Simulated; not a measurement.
**Geometry relaxation, with input and output: ZrH3ClO3F**

The run: geometry relaxation of ZrH3ClO3F, multiplicity 2. Method and program: UKS PBE/def2-SVP.

It belongs to a series of runs on one base structure; here: end point A relaxed.

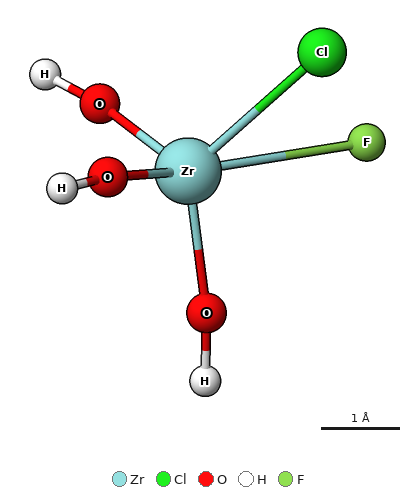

Figure 1. The starting structure (ball-and-stick view, seen at a tilt). Sticks mark near contacts. Bond lengths as drawn: Cl–Zr 2.51 Å, F–Zr 2.72 Å, H–O 0.96 to 0.97 Å and O–Zr 1.91 to 1.92 Å.

**Input**
```yaml
crystal:
  periodic: [false, false, false]
  atoms:
    - { symbol: Zr, position_ang: [-0.181731, -0.258263, 0.559564] }
    - { symbol: Cl, position_ang: [-1.173148, -0.905532, 2.774577] }
    - { symbol: O, position_ang: [1.657973, -0.398142, 0.04539] }
    - { symbol: H, position_ang: [2.543422, -0.298371, -0.322642] }
    - { symbol: O, position_ang: [-0.962178, 1.336166, -0.155131] }
    - { symbol: H, position_ang: [-1.384179, 2.042952, -0.660487] }
    - { symbol: O, position_ang: [-1.035706, -1.680945, -0.415251] }
    - { symbol: H, position_ang: [-1.377587, -2.367028, -1.011307] }
    - { symbol: F, position_ang: [0.821134, 0.880661, 2.822788] }
magnetization:
  spin_polarized: true
  initial_magnetization: 1
basis:
  gaussian: { orbitals: def2-SVP }
hamiltonian:
  xc: pbe
relax:
  f_tol: 0.03
  max_steps: 50
```

Machine: 4 threads of AMD EPYC (Zen 3), 32 GiB of memory available, shared host.

Run as:
```bash
dft run input.yaml --threads 4 --pin off --max-ram 5120MiB --backend cpu --events-out ev --progress --plain --runs-dir out
```

**What the program printed**
```
The last accepted step is kept in [file] (removed where the run ends without a failure and the disk answers)
Engine: dft, x86_64-unknown-linux-gnu
Functional definition: PBE
  parameter kappa = 0.804
  parameter beta = 0.06672455060314922
  exchange = pbe_x(kappa = kappa, mu = beta*pi^2/3)
  correlation = pbe_c(beta = beta)
1224 factors; their error is unknown
mean field evaluation 1: about -22668.1689 eV, gradient 7.7e1 eV
mean field evaluation 2: about -22249.8363 eV, gradient 2.7e2 eV
mean field evaluation 4: about -22681.0567 eV, gradient 5.0e1 eV
mean field evaluation 8: about -22690.7009 eV, gradient 3.0e0 eV
mean field evaluation 16: about -22690.7143 eV, gradient 7.0e-2 eV
mean field evaluation 32: about -22689.0913 eV, gradient 8.3e0 eV
mean field -22690.71431988 eV, -833.8683709371 hartree, gradient 5.0e-6 eV, S^2 0.752111; 8 other end points of the search recorded, 0 dependent functions left out
the calculation of the forces begins
reference -22690.71441263 eV, -833.8683743455 hartree; 33, 32 occupied and 87, 88 virtual orbitals, 1224 factors
relax step   1: F+E_penalty+E_count = -22690.71431988 eV  Δ(F+E_penalty+E_count) = +0.000e0 eV  max|allowed force component| = 9.768e-1 eV/Å  Δτ_max = 0.0000 Å  (175 SCF iters, accepted)
these checks for a lower state are left out or cut short: starts, cluster_reference, orbital_swaps, neighbouring_geometries, increment
1224 factors; their error is unknown
mean field evaluation 64: about -22691.0561 eV, gradient 3.3e0 eV
mean field -22691.10258479 eV, -833.8826394093 hartree, gradient 1.3e-5 eV, S^2 0.752082; 0 other end points of the search recorded, 0 dependent functions left out
[... from here on the field's lines of each further geometry are left out, up to the last ...]
relax step   2: F+E_penalty+E_count = -22691.10258479 eV  Δ(F+E_penalty+E_count) = -3.883e-1 eV  max|allowed force component| = 1.068e0 eV/Å  Δτ_max = 0.1904 Å  (37 SCF iters, accepted)
relax step   3: F+E_penalty+E_count = -22691.43308057 eV  Δ(F+E_penalty+E_count) = -3.305e-1 eV  max|allowed force component| = 8.120e-1 eV/Å  Δτ_max = 0.1937 Å  (37 SCF iters, accepted)
relax step   4: F+E_penalty+E_count = -22691.56191988 eV  Δ(F+E_penalty+E_count) = -1.288e-1 eV  max|allowed force component| = 7.922e-1 eV/Å  Δτ_max = 0.1950 Å  (47 SCF iters, accepted)
relax step   5: F+E_penalty+E_count = -22691.62054181 eV  Δ(F+E_penalty+E_count) = -5.862e-2 eV  max|allowed force component| = 1.862e-1 eV/Å  Δτ_max = 0.1329 Å  (39 SCF iters, accepted)
relax step   6: F+E_penalty+E_count = -22691.65419539 eV  Δ(F+E_penalty+E_count) = -3.365e-2 eV  max|allowed force component| = 3.473e-1 eV/Å  Δτ_max = 0.2000 Å  (42 SCF iters, accepted)
relax step   7: F+E_penalty+E_count = -22691.68337693 eV  Δ(F+E_penalty+E_count) = -2.918e-2 eV  max|allowed force component| = 4.084e-1 eV/Å  Δτ_max = 0.1948 Å  (44 SCF iters, accepted)
relax step   8: F+E_penalty+E_count = -22691.70066112 eV  Δ(F+E_penalty+E_count) = -1.728e-2 eV  max|allowed force component| = 4.171e-1 eV/Å  Δτ_max = 0.1958 Å  (48 SCF iters, accepted)
relax step   9: F+E_penalty+E_count = -22691.70820759 eV  Δ(F+E_penalty+E_count) = -7.546e-3 eV  max|allowed force component| = 4.913e-1 eV/Å  Δτ_max = 0.0953 Å  (44 SCF iters, accepted)
relax step  10: F+E_penalty+E_count = -22691.71464229 eV  Δ(F+E_penalty+E_count) = -6.435e-3 eV  max|allowed force component| = 2.883e-1 eV/Å  Δτ_max = 0.0299 Å  (46 SCF iters, accepted)
relax step  11: F+E_penalty+E_count = -22691.72460924 eV  Δ(F+E_penalty+E_count) = -9.967e-3 eV  max|allowed force component| = 1.911e-1 eV/Å  Δτ_max = 0.0805 Å  (60 SCF iters, accepted)
relax step  12: F+E_penalty+E_count = -22691.76325995 eV  Δ(F+E_penalty+E_count) = -3.865e-2 eV  max|allowed force component| = 4.879e-1 eV/Å  Δτ_max = 0.1954 Å  (61 SCF iters, accepted)
relax step  13: F+E_penalty+E_count = -22691.87831245 eV  Δ(F+E_penalty+E_count) = -1.151e-1 eV  max|allowed force component| = 6.964e-1 eV/Å  Δτ_max = 0.1948 Å  (60 SCF iters, accepted)
relax step  14: F+E_penalty+E_count = -22692.03427902 eV  Δ(F+E_penalty+E_count) = -1.560e-1 eV  max|allowed force component| = 3.471e-1 eV/Å  Δτ_max = 0.1908 Å  (48 SCF iters, accepted)
relax step  15: F+E_penalty+E_count = -22692.04438741 eV  Δ(F+E_penalty+E_count) = -1.011e-2 eV  max|allowed force component| = 1.013e0 eV/Å  Δτ_max = 0.1958 Å  (39 SCF iters, accepted)
relax step  16: F+E_penalty+E_count = -22692.06525370 eV  Δ(F+E_penalty+E_count) = -2.087e-2 eV  max|allowed force component| = 8.610e-1 eV/Å  Δτ_max = 0.1136 Å  (39 SCF iters, accepted)
relax step  17: F+E_penalty+E_count = -22692.06899198 eV  Δ(F+E_penalty+E_count) = -3.738e-3 eV  max|allowed force component| = 5.776e-1 eV/Å  Δτ_max = 0.1935 Å  (40 SCF iters, accepted)
relax step  18: F+E_penalty+E_count = -22692.05059079 eV  Δ(F+E_penalty+E_count) = +1.840e-2 eV  max|allowed force component| = 9.220e-1 eV/Å  Δτ_max = 0.1941 Å  (38 SCF iters, rejected (line search))
relax step  19: F+E_penalty+E_count = -22692.12692189 eV  Δ(F+E_penalty+E_count) = -5.793e-2 eV  max|allowed force component| = 3.220e-1 eV/Å  Δτ_max = 0.0969 Å  (36 SCF iters, accepted)
relax step  20: F+E_penalty+E_count = -22692.14467933 eV  Δ(F+E_penalty+E_count) = -1.776e-2 eV  max|allowed force component| = 3.515e-1 eV/Å  Δτ_max = 0.1000 Å  (36 SCF iters, accepted)
relax step  21: F+E_penalty+E_count = -22692.15626989 eV  Δ(F+E_penalty+E_count) = -1.159e-2 eV  max|allowed force component| = 8.194e-1 eV/Å  Δτ_max = 0.1455 Å  (35 SCF iters, accepted)
relax step  22: F+E_penalty+E_count = -22692.16927902 eV  Δ(F+E_penalty+E_count) = -1.301e-2 eV  max|allowed force component| = 3.296e-1 eV/Å  Δτ_max = 0.0711 Å  (35 SCF iters, accepted)
relax step  23: F+E_penalty+E_count = -22692.16558099 eV  Δ(F+E_penalty+E_count) = +3.698e-3 eV  max|allowed force component| = 2.862e-1 eV/Å  Δτ_max = 0.1020 Å  (35 SCF iters, rejected (line search))
relax step  24: F+E_penalty+E_count = -22692.17534548 eV  Δ(F+E_penalty+E_count) = -6.066e-3 eV  max|allowed force component| = 4.985e-2 eV/Å  Δτ_max = 0.0501 Å  (35 SCF iters, accepted)
relax step  25: F+E_penalty+E_count = -22692.17751428 eV  Δ(F+E_penalty+E_count) = -2.169e-3 eV  max|allowed force component| = 8.610e-2 eV/Å  Δτ_max = 0.0499 Å  (33 SCF iters, accepted)
relax step  26: F+E_penalty+E_count = -22692.17868873 eV  Δ(F+E_penalty+E_count) = -1.174e-3 eV  max|allowed force component| = 1.063e-1 eV/Å  Δτ_max = 0.0424 Å  (32 SCF iters, accepted)
relax step  27: F+E_penalty+E_count = -22692.17949793 eV  Δ(F+E_penalty+E_count) = -8.092e-4 eV  max|allowed force component| = 8.614e-2 eV/Å  Δτ_max = 0.0252 Å  (34 SCF iters, accepted)
relax step  28: F+E_penalty+E_count = -22692.18025981 eV  Δ(F+E_penalty+E_count) = -7.619e-4 eV  max|allowed force component| = 3.809e-2 eV/Å  Δτ_max = 0.0303 Å  (34 SCF iters, accepted)
relax step  29: F+E_penalty+E_count = -22692.18050127 eV  Δ(F+E_penalty+E_count) = -2.415e-4 eV  max|allowed force component| = 5.687e-2 eV/Å  Δτ_max = 0.0226 Å  (32 SCF iters, accepted)
relax step  30: F+E_penalty+E_count = -22692.18064111 eV  Δ(F+E_penalty+E_count) = -1.398e-4 eV  max|allowed force component| = 3.304e-2 eV/Å  Δτ_max = 0.0069 Å  (34 SCF iters, accepted)
relax step  31: F+E_penalty+E_count = -22692.18080629 eV  Δ(F+E_penalty+E_count) = -1.652e-4 eV  max|allowed force component| = 6.802e-2 eV/Å  Δτ_max = 0.0333 Å  (34 SCF iters, accepted)
the calculation of the forces begins
reference -22692.18107273 eV, -833.9222731099 hartree; 33, 32 occupied and 87, 88 virtual orbitals, 1224 factors
relax step  32: F+E_penalty+E_count = -22692.18098449 eV  Δ(F+E_penalty+E_count) = -1.782e-4 eV  max|allowed force component| = 2.030e-2 eV/Å  Δτ_max = 0.0132 Å  (34 SCF iters, accepted)
1224 factors; their error is unknown
mean field evaluation 320: about -22666.7703 eV, gradient 6.6e1 eV
mean field evaluation 352: about -22690.9776 eV, gradient 2.8e0 eV
```

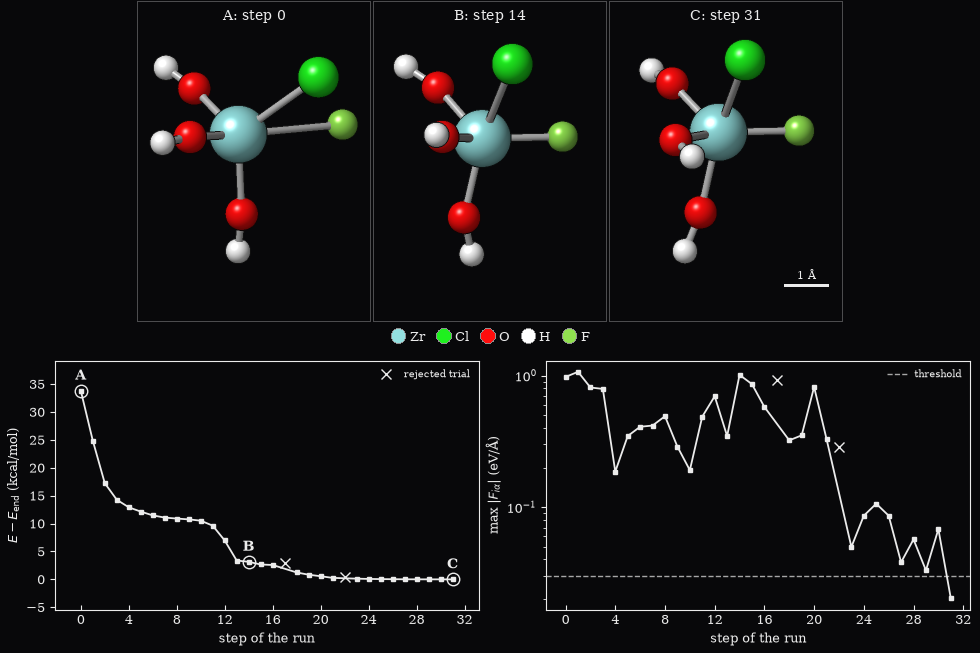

Figure 2. Frames of the relaxation (ball-and-stick view, seen at a tilt) above the curves, on which the letters mark them (the first geometry is step 0 here and step 1 in the log).

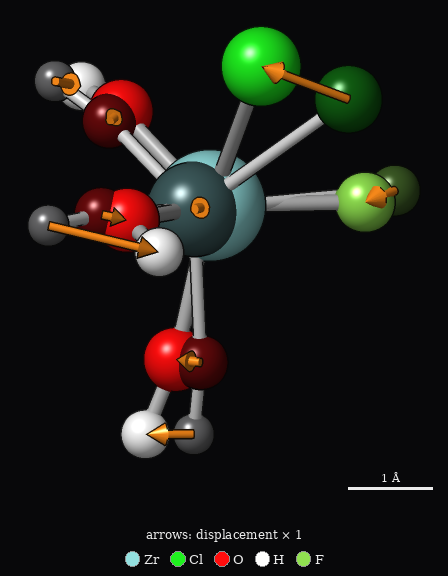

Figure 3. Start (faint) and end (solid) with the displacements as orange arrows, at true length (ball-and-stick view, seen at a tilt). The two geometries are laid on each other by the best rigid fit. After 31 geometry steps the energy has fallen by 33.8 kcal/mol. The largest force component goes from 0.98 to 0.02 eV/Å. The line search rejected the trial steps at points 17, 22 (counted from 0) and went back. The atom that moves furthest after the best rigid fit is H8 (1.36 Å). Largest moves by element: H 1.36 Å, Cl 1.23 Å, F 0.57 Å, Zr 0.37 Å, O 0.35 Å. Among the contacts that change: Zr1–F9 2.725 → 1.927 Å, Zr1–O7 1.924 → 2.136 Å, Zr1–Cl2 2.512 → 2.630 Å, Zr1–O3 1.915 → 1.930 Å. Among the angles that change: Zr1–O7–H8 171.7° → 126.1°, Cl2–Zr1–O7 94.6° → 60.3°, Cl2–Zr1–F9 61.3° → 88.4°. (Atoms are counted from 1 in the order of the input.)

```
mean field -22692.18098449 eV, -833.9222698671 hartree, gradient 1.2e-5 eV, S^2 0.752638; 5 other end points of the search recorded, 0 dependent functions left out
the calculation of the forces begins
reference -22692.18107273 eV, -833.9222731099 hartree; 33, 32 occupied and 87, 88 virtual orbitals, 1224 factors
Total energy: -22692.18107273 eV, -833.9222731099 hartree
Atom 0 at    -0.044501     0.037346     0.735382 Å, force     0.011527     0.002612     0.008133 eV/Å
Atom 1 at    -2.059674    -1.173848     1.915014 Å, force     0.000992     0.000756    -0.000629 eV/Å
Atom 2 at     1.603953    -0.228801    -0.232367 Å, force     0.013365    -0.012417    -0.013085 eV/Å
Atom 3 at     2.312444    -0.452317    -0.851506 Å, force    -0.020296     0.009627     0.017969 eV/Å
Atom 4 at    -0.897672     1.599315     0.015293 Å, force    -0.001921     0.011300    -0.004579 eV/Å
Atom 5 at    -1.000193     2.475565    -0.380915 Å, force    -0.002112    -0.003749     0.001231 eV/Å
Atom 6 at    -0.910625    -1.694747    -0.165194 Å, force     0.002294    -0.001120     0.001786 eV/Å
Atom 7 at    -0.778052    -2.621321     0.120869 Å, force    -0.000086    -0.000934    -0.000164 eV/Å
Atom 8 at     0.682320     0.410307     2.480925 Å, force    -0.003763    -0.006074    -0.010661 eV/Å
Dipole moment:     0.278137    -0.124684    -0.615296 e Å
```

**Trajectory as extended XYZ (Å, eV, eV/Å), 11 of the 32 frames kept, from step=1 to step=32**
```
9
Properties=species:S:1:pos:R:3:forces:R:3 step=1 energy=-22690.71432
Zr   -0.1817   -0.2583    0.5596    0.2744   0.4057   0.5252
Cl   -1.1731   -0.9055    2.7746    0.4401   0.3634   0.2269
O     1.6580   -0.3981    0.0454   -0.0055  -0.0592   0.0291
H     2.5434   -0.2984   -0.3226    0.1209   0.0121  -0.0206
O    -0.9622    1.3362   -0.1551    0.0186   0.0165   0.1222
H    -1.3842    2.0430   -0.6605    0.0089   0.0229  -0.0219
O    -1.0357   -1.6809   -0.4153   -0.0057  -0.0629  -0.0483
H    -1.3776   -2.3670   -1.0113    0.0929   0.1724   0.1642
F     0.8211    0.8807    2.8228   -0.9445  -0.8710  -0.9768
9
Properties=species:S:1:pos:R:3:forces:R:3 step=4 energy=-22691.56192
Zr   -0.1135   -0.1770    0.6358   -0.2697  -0.1201  -0.7922
Cl   -1.1498   -0.8905    2.8978   -0.3764  -0.3128   0.2414
O     1.7030   -0.3907    0.0384    0.1920  -0.0026  -0.1280
H     2.5888   -0.2952   -0.3328    0.0622   0.0183  -0.0112
O    -0.9447    1.3803   -0.1121   -0.0057   0.1877   0.0244
H    -1.3729    2.0537   -0.6574    0.0300  -0.0370  -0.0098
O    -0.9906   -1.6218   -0.3309   -0.0242  -0.1350  -0.0306
H    -1.3446   -2.3113   -0.9108    0.0150   0.0327   0.1887
F     0.5322    0.6039    2.4096    0.3768   0.3688   0.5174
9
Properties=species:S:1:pos:R:3:forces:R:3 step=7 energy=-22691.68338
Zr   -0.0949   -0.1628    0.5677   -0.0268  -0.0188   0.3998
Cl   -1.5020   -0.7718    2.7587    0.0373   0.0588  -0.0733
O     1.6900   -0.2811   -0.1796    0.4084   0.0556  -0.1206
H     2.6334   -0.0923   -0.3293   -0.3003  -0.0502   0.0628
O    -0.9062    1.4487   -0.0835   -0.0224   0.0726   0.0371
H    -1.3057    2.1366   -0.6312   -0.0140   0.0065  -0.0323
O    -0.9589   -1.6771   -0.2813   -0.1082  -0.3147  -0.1932
H    -1.3382   -2.5089   -0.6122    0.1181   0.2693   0.1547
F     0.6905    0.2603    2.4283   -0.0921  -0.0792  -0.2350
9
Properties=species:S:1:pos:R:3:forces:R:3 step=10 energy=-22691.71464
Zr   -0.0771   -0.1740    0.5665   -0.0188   0.1043   0.1442
Cl   -1.6645   -0.6539    2.6179   -0.0021  -0.0205  -0.0268
O     1.7054   -0.2349   -0.2556    0.1541   0.0126  -0.0355
H     2.6480   -0.0028   -0.2996   -0.1238  -0.0308   0.0166
O    -0.8940    1.4645   -0.0283    0.0191  -0.0117  -0.0109
H    -1.3233    2.1362   -0.5751   -0.0032  -0.0103   0.0034
O    -0.9025   -1.7196   -0.2917   -0.1863  -0.2883  -0.1137
H    -1.3763   -2.5537   -0.4553    0.1507   0.2390   0.0692
F     0.7924    0.0897    2.3586    0.0102   0.0059  -0.0465
9
Properties=species:S:1:pos:R:3:forces:R:3 step=13 energy=-22691.87831
Zr   -0.0125   -0.1006    0.6428    0.6599   0.6964   0.2232
Cl   -1.8427   -0.9403    2.2909   -0.1002  -0.2503  -0.2305
O     1.7046   -0.2597   -0.3029   -0.1157  -0.0035   0.0095
H     2.6592   -0.0922   -0.3464   -0.0425  -0.0777  -0.0645
O    -0.8454    1.5221    0.0277   -0.0324  -0.0513  -0.0270
H    -1.3398    2.1483   -0.5202    0.0583  -0.0206   0.0406
O    -0.9023   -1.6932   -0.2323   -0.3529  -0.2375   0.1654
H    -1.4109   -2.5217   -0.2421    0.0427  -0.0512  -0.0139
F     0.8978    0.2888    2.3200   -0.1171  -0.0042  -0.1026
9
Properties=species:S:1:pos:R:3:forces:R:3 step=17 energy=-22692.06899
Zr    0.0188    0.0038    0.6745    0.2519  -0.0963   0.5776
Cl   -1.9257   -1.1356    2.1464    0.1029  -0.0696  -0.3829
O     1.6430   -0.2693   -0.3528    0.1786   0.1272   0.1261
H     2.5983   -0.2357   -0.5355   -0.2963  -0.0404   0.0047
O    -0.8150    1.6169    0.0546   -0.1047   0.0320  -0.1010
H    -1.2403    2.2765   -0.5128    0.0700  -0.0397   0.0549
O    -0.8984   -1.6888   -0.1114   -0.3490  -0.3542   0.1277
H    -1.2422   -2.6093   -0.1550    0.2007   0.4856   0.1158
F     0.7696    0.3930    2.4295   -0.0543  -0.0445  -0.5229
9
Properties=species:S:1:pos:R:3:forces:R:3 step=20 energy=-22692.14468
Zr    0.0189    0.0085    0.7249   -0.1697  -0.0925  -0.0480
Cl   -1.9781   -1.1720    2.0052    0.0560  -0.0073  -0.0527
O     1.6559   -0.2086   -0.2689   -0.0020  -0.0522  -0.0203
H     2.5295   -0.2946   -0.6759   -0.0764  -0.0079   0.0071
O    -0.8552    1.5968    0.0940   -0.0114  -0.0152  -0.0788
H    -1.1395    2.3008   -0.5071    0.0446  -0.0329   0.0552
O    -0.9725   -1.6745   -0.1653    0.0430  -0.1015   0.1289
H    -1.1282   -2.6336   -0.0133    0.1280   0.3515  -0.0031
F     0.7774    0.4288    2.4439   -0.0122  -0.0422   0.0116
9
Properties=species:S:1:pos:R:3:forces:R:3 step=23 energy=-22692.16558 accepted=F
Zr   -0.0197    0.0336    0.7659   -0.1251  -0.2089  -0.2736
Cl   -2.0292   -1.1780    1.9454   -0.0025   0.0032   0.0251
O     1.6011   -0.2211   -0.2449   -0.1630   0.0716   0.1511
H     2.3866   -0.3350   -0.7900    0.1277  -0.0560  -0.1073
O    -0.9053    1.5822    0.0462    0.1294  -0.2862   0.2648
H    -1.0116    2.3703   -0.4934   -0.0433   0.2852  -0.1704
O    -0.9551   -1.6650   -0.1817    0.0622   0.1934   0.1101
H    -0.9121   -2.6032    0.0898    0.0523  -0.0468   0.0017
F     0.7533    0.3676    2.5003   -0.0376   0.0444  -0.0015
9
Properties=species:S:1:pos:R:3:forces:R:3 step=26 energy=-22692.17869
Zr   -0.0496    0.0336    0.7379   -0.0165  -0.0232  -0.0253
Cl   -2.0319   -1.1939    1.9527   -0.0047  -0.0020   0.0017
O     1.5803   -0.2373   -0.2527    0.0290   0.0182  -0.0043
H     2.3625   -0.4006   -0.7966   -0.0240  -0.0121   0.0058
O    -0.9066    1.6086    0.0465    0.0055   0.1063  -0.0724
H    -0.9890    2.4365   -0.4519    0.0056  -0.1056   0.0801
O    -0.9583   -1.6780   -0.1738    0.0152   0.0159   0.0336
H    -0.8075   -2.6056    0.1006   -0.0021  -0.0046  -0.0134
F     0.7081    0.3883    2.4748   -0.0079   0.0070  -0.0057
9
Properties=species:S:1:pos:R:3:forces:R:3 step=29 energy=-22692.18050
Zr   -0.0506    0.0379    0.7310   -0.0260  -0.0194  -0.0016
Cl   -2.0475   -1.1841    1.9317    0.0048   0.0014  -0.0024
O     1.5902   -0.2253   -0.2469    0.0327  -0.0014  -0.0113
H     2.3330   -0.4478   -0.8245   -0.0246   0.0084   0.0127
O    -0.9166    1.5995    0.0199    0.0152   0.0569  -0.0259
H    -0.9802    2.4746   -0.3899   -0.0058  -0.0499   0.0235
O    -0.9243   -1.6932   -0.1640   -0.0011  -0.0032  -0.0037
H    -0.7835   -2.6225    0.1092   -0.0007   0.0050   0.0055
F     0.6875    0.4124    2.4710    0.0055   0.0023   0.0033
9
Properties=species:S:1:pos:R:3:forces:R:3 step=32 energy=-22692.18098
Zr   -0.0445    0.0373    0.7354    0.0115   0.0026   0.0081
Cl   -2.0597   -1.1738    1.9150    0.0010   0.0008  -0.0006
O     1.6040   -0.2288   -0.2324    0.0134  -0.0124  -0.0131
H     2.3124   -0.4523   -0.8515   -0.0203   0.0096   0.0180
O    -0.8977    1.5993    0.0153   -0.0019   0.0113  -0.0046
H    -1.0002    2.4756   -0.3809   -0.0021  -0.0037   0.0012
O    -0.9106   -1.6947   -0.1652    0.0023  -0.0011   0.0018
H    -0.7781   -2.6213    0.1209   -0.0001  -0.0009  -0.0002
F     0.6823    0.4103    2.4809   -0.0038  -0.0061  -0.0107
```

**Summary**

```csv
quantity,value
outcome,converged
total energy,−22692.1811 eV
mean-field energy,−22692.1811 eV
⟨S²⟩,0.753
largest force (length of the vector) at the end,0.029 eV/Å
wall time,1.9 min (CPU time 6.9 min)
peak memory,0.26 GiB
```
